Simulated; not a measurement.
# Molecular dynamics, with input and output: BH2OF (part 1 of 4)

System: BH2OF.
Method: RKS PBE0-D4/def2-SVP.

It belongs to a series of runs on one base structure; here: dynamics from the start.

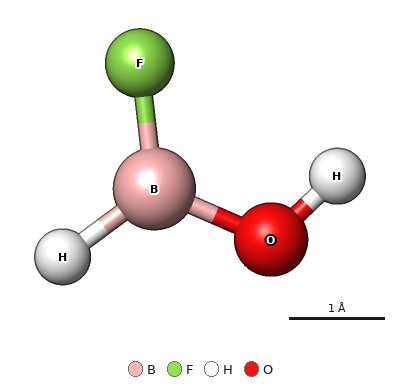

**Figure 1.** The structure as given in the input (ball-and-stick view, seen on its broad side).

## The input
```yaml
crystal:
  periodic: [false, false, false]
  atoms:
    - { symbol: B, position_ang: [0.01119, -0.068312, -0.057023] }
    - { symbol: F, position_ang: [-0.074172, -0.147208, 1.269394] }
    - { symbol: H, position_ang: [1.056914, 0.225329, -0.574071] }
    - { symbol: O, position_ang: [-1.066946, -0.31534, -0.817293] }
    - { symbol: H, position_ang: [-1.848386, -0.54117, -0.297507] }
basis:
  gaussian: { orbitals: def2-SVP }
hamiltonian:
  xc: pbe0
  dispersion: d4
md:
  timestep: 0.5
  n_steps: 100
  ensemble: nvt_nose_hoover
  temperature: 1000.0
  initial_velocities: maxwell_boltzmann
  seed: 92622
```

Command:
```bash
dft run input.yaml --threads 1 --pin off --max-ram 2048MiB --backend cpu --events-out ev --progress --plain --runs-dir out
```

## Output
```
Engine: dft, aarch64-unknown-linux-gnu
Functional definition: PBE0
  parameter a = 0.25
  parameter kappa = 0.804
  parameter beta = 0.06672455060314922
  exchange = (1 - a)*pbe_x(kappa = kappa, mu = beta*pi^2/3) + a*exact_x
  correlation = pbe_c(beta = beta)
552 factors; integrals over basis functions are off by at most 4.9e-4 eV
mean field evaluation 1: about -5462.4610 eV, gradient 4.4e1 eV
mean field evaluation 2: about -5459.1002 eV, gradient 6.2e1 eV
mean field evaluation 4: about -5465.6932 eV, gradient 2.2e0 eV
mean field evaluation 8: about -5465.7008 eV, gradient 6.9e-3 eV
mean field -5465.70083662 eV, -200.8608009607 hartree, gradient 2.2e-5 eV, S^2 0.000000; 0 other end points of the search recorded, 0 dependent functions left out
the calculation of the forces begins
reference -5465.70085535 eV, -200.8608016491 hartree; 12, 12 occupied and 40, 40 virtual orbitals, 552 factors
md step     0: t =     0.00 fs  T =  1000.0 K  F+E_penalty+E_count = -5465.73429370 eV  E_kin = 0.387780 eV  conserved = -5465.34651370 eV  (21 SCF iters)
these checks for a lower state are left out or cut short: starts, cluster_reference, orbital_swaps, neighbouring_geometries, increment
552 factors; integrals over basis functions are off by at most 4.8e-4 eV
mean field evaluation 16: about -5465.6900 eV, gradient 3.0e-2 eV
mean field -5465.69003396 eV, -200.8604039704 hartree, gradient 5.0e-5 eV, S^2 0.000000; 0 other end points of the search recorded, 0 dependent functions left out
the calculation of the forces begins
reference -5465.69005273 eV, -200.8604046600 hartree; 12, 12 occupied and 40, 40 virtual orbitals, 552 factors
md step     1: t =     0.50 fs  T =   972.7 K  F+E_penalty+E_count = -5465.72346995 eV  E_kin = 0.377189 eV  conserved = -5465.34628067 eV  (23 SCF iters, 3 dispersion substeps)
[... from here on the SCF iterations and repeated set-up lines of each step are left out, up to the last step ...]
md step     2: t =     1.00 fs  T =   902.1 K  F+E_penalty+E_count = -5465.69530793 eV  E_kin = 0.349808 eV  conserved = -5465.34550060 eV  (23 SCF iters, 3 dispersion substeps)
md step     3: t =     1.50 fs  T =   818.0 K  F+E_penalty+E_count = -5465.66180356 eV  E_kin = 0.317188 eV  conserved = -5465.34461838 eV  (23 SCF iters, 3 dispersion substeps)
md step     4: t =     2.00 fs  T =   752.7 K  F+E_penalty+E_count = -5465.63615248 eV  E_kin = 0.291864 eV  conserved = -5465.34429636 eV  (22 SCF iters, 3 dispersion substeps)
md step     5: t =     2.50 fs  T =   717.9 K  F+E_penalty+E_count = -5465.62315590 eV  E_kin = 0.278398 eV  conserved = -5465.34477389 eV  (22 SCF iters, 3 dispersion substeps)
md step     6: t =     3.00 fs  T =   696.9 K  F+E_penalty+E_count = -5465.61581928 eV  E_kin = 0.270248 eV  conserved = -5465.34559860 eV  (23 SCF iters, 3 dispersion substeps)
md step     7: t =     3.50 fs  T =   659.4 K  F+E_penalty+E_count = -5465.60179023 eV  E_kin = 0.255716 eV  conserved = -5465.34611665 eV  (23 SCF iters, 3 dispersion substeps)
md step     8: t =     4.00 fs  T =   585.3 K  F+E_penalty+E_count = -5465.57294969 eV  E_kin = 0.226965 eV  conserved = -5465.34604435 eV  (22 SCF iters, 3 dispersion substeps)
md step     9: t =     4.50 fs  T =   475.9 K  F+E_penalty+E_count = -5465.52997406 eV  E_kin = 0.184528 eV  conserved = -5465.34552522 eV  (24 SCF iters, 3 dispersion substeps)
md step    10: t =     5.00 fs  T =   350.2 K  F+E_penalty+E_count = -5465.48055796 eV  E_kin = 0.135792 eV  conserved = -5465.34486444 eV  (24 SCF iters, 3 dispersion substeps)
md step    11: t =     5.50 fs  T =   233.8 K  F+E_penalty+E_count = -5465.43487967 eV  E_kin = 0.090680 eV  conserved = -5465.34431625 eV  (25 SCF iters, 3 dispersion substeps)
md step    12: t =     6.00 fs  T =   148.7 K  F+E_penalty+E_count = -5465.40155284 eV  E_kin = 0.057656 eV  conserved = -5465.34402715 eV  (23 SCF iters, 3 dispersion substeps)
md step    13: t =     6.50 fs  T =   106.4 K  F+E_penalty+E_count = -5465.38516260 eV  E_kin = 0.041248 eV  conserved = -5465.34405671 eV  (24 SCF iters, 3 dispersion substeps)
md step    14: t =     7.00 fs  T =   105.7 K  F+E_penalty+E_count = -5465.38523262 eV  E_kin = 0.040986 eV  conserved = -5465.34439981 eV  (25 SCF iters, 3 dispersion substeps)
md step    15: t =     7.50 fs  T =   132.9 K  F+E_penalty+E_count = -5465.39635980 eV  E_kin = 0.051553 eV  conserved = -5465.34497506 eV  (24 SCF iters, 3 dispersion substeps)
md step    16: t =     8.00 fs  T =   165.8 K  F+E_penalty+E_count = -5465.40968284 eV  E_kin = 0.064286 eV  conserved = -5465.34558655 eV  (24 SCF iters, 3 dispersion substeps)
md step    17: t =     8.50 fs  T =   181.7 K  F+E_penalty+E_count = -5465.41615257 eV  E_kin = 0.070453 eV  conserved = -5465.34591675 eV  (24 SCF iters, 3 dispersion substeps)
md step    18: t =     9.00 fs  T =   170.4 K  F+E_penalty+E_count = -5465.41147276 eV  E_kin = 0.066065 eV  conserved = -5465.34565603 eV  (22 SCF iters, 3 dispersion substeps)
md step    19: t =     9.50 fs  T =   144.3 K  F+E_penalty+E_count = -5465.40049098 eV  E_kin = 0.055955 eV  conserved = -5465.34481440 eV  (24 SCF iters, 3 dispersion substeps)
md step    20: t =    10.00 fs  T =   136.3 K  F+E_penalty+E_count = -5465.39647521 eV  E_kin = 0.052835 eV  conserved = -5465.34394714 eV  (24 SCF iters, 3 dispersion substeps)
md step    21: t =    10.50 fs  T =   178.1 K  F+E_penalty+E_count = -5465.41254702 eV  E_kin = 0.069082 eV  conserved = -5465.34380769 eV  (24 SCF iters, 3 dispersion substeps)
md step    22: t =    11.00 fs  T =   274.8 K  F+E_penalty+E_count = -5465.45073558 eV  E_kin = 0.106563 eV  conserved = -5465.34456964 eV  (24 SCF iters, 3 dispersion substeps)
md step    23: t =    11.50 fs  T =   398.1 K  F+E_penalty+E_count = -5465.49951149 eV  E_kin = 0.154373 eV  conserved = -5465.34562162 eV  (23 SCF iters, 3 dispersion substeps)
md step    24: t =    12.00 fs  T =   507.9 K  F+E_penalty+E_count = -5465.54258271 eV  E_kin = 0.196947 eV  conserved = -5465.34623930 eV  (23 SCF iters, 3 dispersion substeps)
md step    25: t =    12.50 fs  T =   578.4 K  F+E_penalty+E_count = -5465.56972423 eV  E_kin = 0.224286 eV  conserved = -5465.34619143 eV  (23 SCF iters, 3 dispersion substeps)
md step    26: t =    13.00 fs  T =   608.6 K  F+E_penalty+E_count = -5465.58077401 eV  E_kin = 0.235996 eV  conserved = -5465.34570031 eV  (23 SCF iters, 3 dispersion substeps)
md step    27: t =    13.50 fs  T =   615.6 K  F+E_penalty+E_count = -5465.58273504 eV  E_kin = 0.238728 eV  conserved = -5465.34510808 eV  (23 SCF iters, 3 dispersion substeps)
md step    28: t =    14.00 fs  T =   622.1 K  F+E_penalty+E_count = -5465.58461921 eV  E_kin = 0.241241 eV  conserved = -5465.34466487 eV  (24 SCF iters, 3 dispersion substeps)
md step    29: t =    14.50 fs  T =   645.7 K  F+E_penalty+E_count = -5465.59339055 eV  E_kin = 0.250380 eV  conserved = -5465.34449259 eV  (24 SCF iters, 3 dispersion substeps)
md step    30: t =    15.00 fs  T =   693.4 K  F+E_penalty+E_count = -5465.61182893 eV  E_kin = 0.268900 eV  conserved = -5465.34462144 eV  (23 SCF iters, 3 dispersion substeps)
md step    31: t =    15.50 fs  T =   760.3 K  F+E_penalty+E_count = -5465.63792259 eV  E_kin = 0.294830 eV  conserved = -5465.34501854 eV  (24 SCF iters, 3 dispersion substeps)
md step    32: t =    16.00 fs  T =   830.4 K  F+E_penalty+E_count = -5465.66540074 eV  E_kin = 0.322002 eV  conserved = -5465.34558298 eV  (24 SCF iters, 3 dispersion substeps)
md step    33: t =    16.50 fs  T =   881.4 K  F+E_penalty+E_count = -5465.68545221 eV  E_kin = 0.341798 eV  conserved = -5465.34612009 eV  (24 SCF iters, 3 dispersion substeps)
md step    34: t =    17.00 fs  T =   893.1 K  F+E_penalty+E_count = -5465.68990252 eV  E_kin = 0.346313 eV  conserved = -5465.34635046 eV  (23 SCF iters, 3 dispersion substeps)
md step    35: t =    17.50 fs  T =   857.5 K  F+E_penalty+E_count = -5465.67552173 eV  E_kin = 0.332540 eV  conserved = -5465.34603526 eV  (23 SCF iters, 3 dispersion substeps)
md step    36: t =    18.00 fs  T =   787.9 K  F+E_penalty+E_count = -5465.64741503 eV  E_kin = 0.305519 eV  conserved = -5465.34522662 eV  (23 SCF iters, 3 dispersion substeps)
md step    37: t =    18.50 fs  T =   714.5 K  F+E_penalty+E_count = -5465.61788354 eV  E_kin = 0.277060 eV  conserved = -5465.34441153 eV  (22 SCF iters, 3 dispersion substeps)
md step    38: t =    19.00 fs  T =   667.1 K  F+E_penalty+E_count = -5465.59908069 eV  E_kin = 0.258707 eV  conserved = -5465.34420122 eV  (23 SCF iters, 3 dispersion substeps)
md step    39: t =    19.50 fs  T =   653.8 K  F+E_penalty+E_count = -5465.59418582 eV  E_kin = 0.253514 eV  conserved = -5465.34473351 eV  (23 SCF iters, 3 dispersion substeps)
md step    40: t =    20.00 fs  T =   655.5 K  F+E_penalty+E_count = -5465.59540340 eV  E_kin = 0.254171 eV  conserved = -5465.34553096 eV  (23 SCF iters, 3 dispersion substeps)
md step    41: t =    20.50 fs  T =   642.8 K  F+E_penalty+E_count = -5465.59073939 eV  E_kin = 0.249266 eV  conserved = -5465.34601069 eV  (23 SCF iters, 3 dispersion substeps)
md step    42: t =    21.00 fs  T =   596.7 K  F+E_penalty+E_count = -5465.57259208 eV  E_kin = 0.231404 eV  conserved = -5465.34595858 eV  (23 SCF iters, 3 dispersion substeps)
md step    43: t =    21.50 fs  T =   517.7 K  F+E_penalty+E_count = -5465.54129674 eV  E_kin = 0.200757 eV  conserved = -5465.34552371 eV  (23 SCF iters, 3 dispersion substeps)
md step    44: t =    22.00 fs  T =   421.4 K  F+E_penalty+E_count = -5465.50323097 eV  E_kin = 0.163428 eV  conserved = -5465.34497215 eV  (23 SCF iters, 3 dispersion substeps)
md step    45: t =    22.50 fs  T =   329.2 K  F+E_penalty+E_count = -5465.46685546 eV  E_kin = 0.127663 eV  conserved = -5465.34451309 eV  (23 SCF iters, 3 dispersion substeps)
md step    46: t =    23.00 fs  T =   259.3 K  F+E_penalty+E_count = -5465.43937817 eV  E_kin = 0.100563 eV  conserved = -5465.34425955 eV  (24 SCF iters, 3 dispersion substeps)
md step    47: t =    23.50 fs  T =   222.1 K  F+E_penalty+E_count = -5465.42482861 eV  E_kin = 0.086123 eV  conserved = -5465.34425383 eV  (24 SCF iters, 3 dispersion substeps)
md step    48: t =    24.00 fs  T =   217.8 K  F+E_penalty+E_count = -5465.42329310 eV  E_kin = 0.084448 eV  conserved = -5465.34449252 eV  (25 SCF iters, 3 dispersion substeps)
md step    49: t =    24.50 fs  T =   236.8 K  F+E_penalty+E_count = -5465.43098093 eV  E_kin = 0.091808 eV  conserved = -5465.34492578 eV  (24 SCF iters, 3 dispersion substeps)
md step    50: t =    25.00 fs  T =   261.9 K  F+E_penalty+E_count = -5465.44113586 eV  E_kin = 0.101577 eV  conserved = -5465.34543122 eV  (23 SCF iters, 3 dispersion substeps)
md step    51: t =    25.50 fs  T =   274.2 K  F+E_penalty+E_count = -5465.44613206 eV  E_kin = 0.106345 eV  conserved = -5465.34579241 eV  (24 SCF iters, 3 dispersion substeps)
md step    52: t =    26.00 fs  T =   261.3 K  F+E_penalty+E_count = -5465.44093671 eV  E_kin = 0.101331 eV  conserved = -5465.34574754 eV  (24 SCF iters, 3 dispersion substeps)
md step    53: t =    26.50 fs  T =   227.2 K  F+E_penalty+E_count = -5465.42699338 eV  E_kin = 0.088089 eV  conserved = -5465.34517423 eV  (24 SCF iters, 3 dispersion substeps)
md step    54: t =    27.00 fs  T =   195.3 K  F+E_penalty+E_count = -5465.41367970 eV  E_kin = 0.075736 eV  conserved = -5465.34432807 eV  (25 SCF iters, 3 dispersion substeps)
md step    55: t =    27.50 fs  T =   197.9 K  F+E_penalty+E_count = -5465.41407571 eV  E_kin = 0.076755 eV  conserved = -5465.34381455 eV  (24 SCF iters, 3 dispersion substeps)
md step    56: t =    28.00 fs  T =   253.9 K  F+E_penalty+E_count = -5465.43591919 eV  E_kin = 0.098450 eV  conserved = -5465.34409220 eV  (22 SCF iters, 3 dispersion substeps)
md step    57: t =    28.50 fs  T =   352.8 K  F+E_penalty+E_count = -5465.47499233 eV  E_kin = 0.136808 eV  conserved = -5465.34498544 eV  (23 SCF iters, 3 dispersion substeps)
md step    58: t =    29.00 fs  T =   461.2 K  F+E_penalty+E_count = -5465.51766712 eV  E_kin = 0.178851 eV  conserved = -5465.34586288 eV  (23 SCF iters, 3 dispersion substeps)
md step    59: t =    29.50 fs  T =   544.8 K  F+E_penalty+E_count = -5465.55015466 eV  E_kin = 0.211273 eV  conserved = -5465.34623618 eV  (23 SCF iters, 3 dispersion substeps)
md step    60: t =    30.00 fs  T =   587.2 K  F+E_penalty+E_count = -5465.56603121 eV  E_kin = 0.227686 eV  conserved = -5465.34605239 eV  (23 SCF iters, 3 dispersion substeps)
md step    61: t =    30.50 fs  T =   593.2 K  F+E_penalty+E_count = -5465.56749009 eV  E_kin = 0.230025 eV  conserved = -5465.34554482 eV  (23 SCF iters, 3 dispersion substeps)
md step    62: t =    31.00 fs  T =   581.6 K  F+E_penalty+E_count = -5465.56207024 eV  E_kin = 0.225540 eV  conserved = -5465.34498643 eV  (24 SCF iters, 3 dispersion substeps)
md step    63: t =    31.50 fs  T =   574.3 K  F+E_penalty+E_count = -5465.55844357 eV  E_kin = 0.222709 eV  conserved = -5465.34456654 eV  (24 SCF iters, 3 dispersion substeps)
md step    64: t =    32.00 fs  T =   588.3 K  F+E_penalty+E_count = -5465.56328921 eV  E_kin = 0.228121 eV  conserved = -5465.34438309 eV  (24 SCF iters, 3 dispersion substeps)
md step    65: t =    32.50 fs  T =   631.1 K  F+E_penalty+E_count = -5465.57956957 eV  E_kin = 0.244719 eV  conserved = -5465.34447194 eV  (24 SCF iters, 3 dispersion substeps)
md step    66: t =    33.00 fs  T =   699.1 K  F+E_penalty+E_count = -5465.60586326 eV  E_kin = 0.271110 eV  conserved = -5465.34482447 eV  (25 SCF iters, 3 dispersion substeps)
md step    67: t =    33.50 fs  T =   778.1 K  F+E_penalty+E_count = -5465.63652259 eV  E_kin = 0.301722 eV  conserved = -5465.34537572 eV  (23 SCF iters, 3 dispersion substeps)
md step    68: t =    34.00 fs  T =   845.8 K  F+E_penalty+E_count = -5465.66282573 eV  E_kin = 0.327990 eV  conserved = -5465.34596993 eV  (23 SCF iters, 3 dispersion substeps)
md step    69: t =    34.50 fs  T =   879.3 K  F+E_penalty+E_count = -5465.67557564 eV  E_kin = 0.340964 eV  conserved = -5465.34634263 eV  (23 SCF iters, 3 dispersion substeps)
md step    70: t =    35.00 fs  T =   864.9 K  F+E_penalty+E_count = -5465.66924186 eV  E_kin = 0.335375 eV  conserved = -5465.34620453 eV  (23 SCF iters, 3 dispersion substeps)
md step    71: t =    35.50 fs  T =   808.8 K  F+E_penalty+E_count = -5465.64618387 eV  E_kin = 0.313623 eV  conserved = -5465.34548368 eV  (23 SCF iters, 3 dispersion substeps)
md step    72: t =    36.00 fs  T =   738.2 K  F+E_penalty+E_count = -5465.61734497 eV  E_kin = 0.286244 eV  conserved = -5465.34456885 eV  (23 SCF iters, 3 dispersion substeps)
md step    73: t =    36.50 fs  T =   686.2 K  F+E_penalty+E_count = -5465.59625003 eV  E_kin = 0.266082 eV  conserved = -5465.34414257 eV  (23 SCF iters, 3 dispersion substeps)
md step    74: t =    37.00 fs  T =   668.0 K  F+E_penalty+E_count = -5465.58912682 eV  E_kin = 0.259050 eV  conserved = -5465.34453764 eV  (23 SCF iters, 3 dispersion substeps)
md step    75: t =    37.50 fs  T =   669.9 K  F+E_penalty+E_count = -5465.59018172 eV  E_kin = 0.259763 eV  conserved = -5465.34536449 eV  (22 SCF iters, 3 dispersion substeps)
md step    76: t =    38.00 fs  T =   661.7 K  F+E_penalty+E_count = -5465.58709030 eV  E_kin = 0.256579 eV  conserved = -5465.34594491 eV  (23 SCF iters, 3 dispersion substeps)
md step    77: t =    38.50 fs  T =   621.0 K  F+E_penalty+E_count = -5465.57084216 eV  E_kin = 0.240811 eV  conserved = -5465.34594064 eV  (23 SCF iters, 3 dispersion substeps)
md step    78: t =    39.00 fs  T =   546.5 K  F+E_penalty+E_count = -5465.54106234 eV  E_kin = 0.211938 eV  conserved = -5465.34547167 eV  (24 SCF iters, 3 dispersion substeps)
md step    79: t =    39.50 fs  T =   455.2 K  F+E_penalty+E_count = -5465.50462562 eV  E_kin = 0.176503 eV  conserved = -5465.34485009 eV  (24 SCF iters, 3 dispersion substeps)
md step    80: t =    40.00 fs  T =   370.7 K  F+E_penalty+E_count = -5465.47106177 eV  E_kin = 0.143764 eV  conserved = -5465.34434391 eV  (25 SCF iters, 3 dispersion substeps)
md step    81: t =    40.50 fs  T =   313.4 K  F+E_penalty+E_count = -5465.44831536 eV  E_kin = 0.121525 eV  conserved = -5465.34410554 eV  (24 SCF iters, 3 dispersion substeps)
md step    82: t =    41.00 fs  T =   292.8 K  F+E_penalty+E_count = -5465.44018106 eV  E_kin = 0.113547 eV  conserved = -5465.34419240 eV  (24 SCF iters, 3 dispersion substeps)
md step    83: t =    41.50 fs  T =   305.6 K  F+E_penalty+E_count = -5465.44528966 eV  E_kin = 0.118499 eV  conserved = -5465.34459252 eV  (25 SCF iters, 3 dispersion substeps)
md step    84: t =    42.00 fs  T =   335.8 K  F+E_penalty+E_count = -5465.45734377 eV  E_kin = 0.130198 eV  conserved = -5465.34521379 eV  (24 SCF iters, 3 dispersion substeps)
md step    85: t =    42.50 fs  T =   359.2 K  F+E_penalty+E_count = -5465.46676505 eV  E_kin = 0.139285 eV  conserved = -5465.34584214 eV  (24 SCF iters, 3 dispersion substeps)
md step    86: t =    43.00 fs  T =   352.8 K  F+E_penalty+E_count = -5465.46426228 eV  E_kin = 0.136796 eV  conserved = -5465.34613428 eV  (24 SCF iters, 3 dispersion substeps)
md step    87: t =    43.50 fs  T =   307.8 K  F+E_penalty+E_count = -5465.44616772 eV  E_kin = 0.119360 eV  conserved = -5465.34576400 eV  (24 SCF iters, 3 dispersion substeps)
md step    88: t =    44.00 fs  T =   241.0 K  F+E_penalty+E_count = -5465.41904184 eV  E_kin = 0.093472 eV  conserved = -5465.34477025 eV  (24 SCF iters, 3 dispersion substeps)
md step    89: t =    44.50 fs  T =   191.0 K  F+E_penalty+E_count = -5465.39846586 eV  E_kin = 0.074068 eV  conserved = -5465.34379356 eV  (24 SCF iters, 3 dispersion substeps)
md step    90: t =    45.00 fs  T =   193.8 K  F+E_penalty+E_count = -5465.39922216 eV  E_kin = 0.075142 eV  conserved = -5465.34365338 eV  (25 SCF iters, 3 dispersion substeps)
md step    91: t =    45.50 fs  T =   254.6 K  F+E_penalty+E_count = -5465.42341418 eV  E_kin = 0.098714 eV  conserved = -5465.34448374 eV  (24 SCF iters, 3 dispersion substeps)
md step    92: t =    46.00 fs  T =   343.1 K  F+E_penalty+E_count = -5465.45854219 eV  E_kin = 0.133037 eV  conserved = -5465.34557504 eV  (24 SCF iters, 3 dispersion substeps)
```

Cost: the PBE0-D4/def2-SVP dynamics run behind this (5 atoms in its input) took 71 s of wall time on one thread of Arm Neoverse V2, with a peak memory of 0.092 GiB. The host was shared, and the program was a development build.
